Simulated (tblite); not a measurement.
**Frequency calculation of CH$_{3}$BBrO**

- system: CH$_{3}$BBrO, multiplicity 2, SMILES CO[B]Br
- method: GFN2-xTB harmonic vibrations, gas phase (tblite 0.8.0)

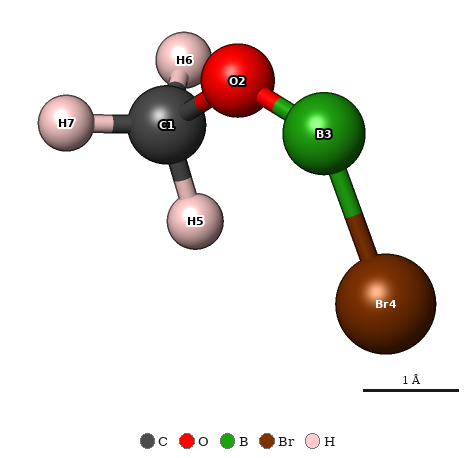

*The structure (ball-and-stick view, seen at a tilt; atoms are numbered from 1 in the order of the input).*

Bond lengths as drawn: B–Br 1.93 Å, B–O 1.29 Å, C–H 1.09 Å and C–O 1.43 Å.

## Input file
```
{"job": {"kind": "ir", "xc": "GFN2-xTB", "basis": "xTB"}, "charge": 0, "multiplicity": 2}
C     -1.037879    -0.619403    -0.016653
O     -0.199047     0.532253    -0.088164
B      1.078752     0.685102     0.036453
Br     2.313367    -0.751708     0.386007
H     -0.443627    -1.520718     0.153326
H     -1.580560    -0.699013    -0.958483
H     -1.741474    -0.474711     0.803287
```

The first line tells a small driver script what to run in tblite; the rest is the geometry in Å.

Run on 1 CPU thread, shared host.

Command:
```bash
OMP_NUM_THREADS=1 python <driver script> task.json out
```

## Output
```
mode    cm-1     km/mol
  1      92.5      0.04
  2     160.7      7.83
  3     318.9     24.70
  4     404.6     17.27
  5     583.1     62.25
  6     871.3     29.61
  7    1091.9      3.74
  8    1106.1      1.81
  9    1323.4    157.08
 10    1415.5    151.06
 11    1450.6      1.29
 12    1456.5      9.82
 13    2962.1     23.17
 14    3000.1      9.58
 15    3003.4     11.17
ZPE 115.086  H(298)-E 131.263  G(298)-E 36.080 kJ/mol  S 319.25 J/(mol K)
```

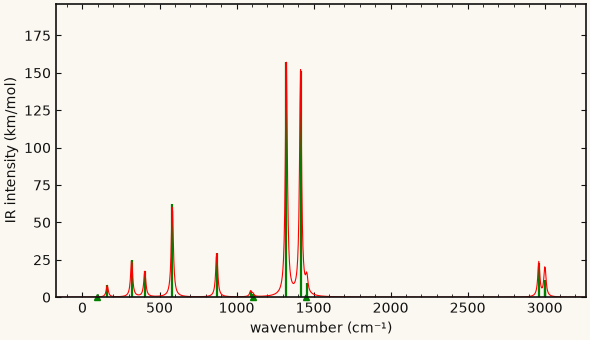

*Harmonic infrared spectrum, unscaled: sticks (degenerate modes added up, dark ones marked on the axis) with a Lorentzian envelope of 16 cm⁻¹ full width, scaled to the tallest stick.*

15 modes from 92 to 3003 cm⁻¹, none imaginary. The strongest line is at 1323 cm⁻¹ (157 km/mol). All modes, in cm⁻¹ (km/mol): 92 (0.0), 161 (7.8), 319 (25), 405 (17.3), 583 (62), 871 (30), 1092 (3.7), 1106 (1.8), 1323 (157), 1416 (151), 1451 (1.3), 1456 (9.8), 2962 (23), 3000 (9.6), 3003 (11.2).

## Results in brief

| quantity | value |
| --- | --- |
| outcome | converged |
| total energy | −354.8427 eV |
| zero-point energy | 27.5060 kcal/mol |
| peak memory | 0.47 GiB |

The GFN2-xTB harmonic vibrations run behind this (7 atoms in its input) took 0.1 s on one thread of Arm Neoverse V2. The machine was shared, so the time is rough.
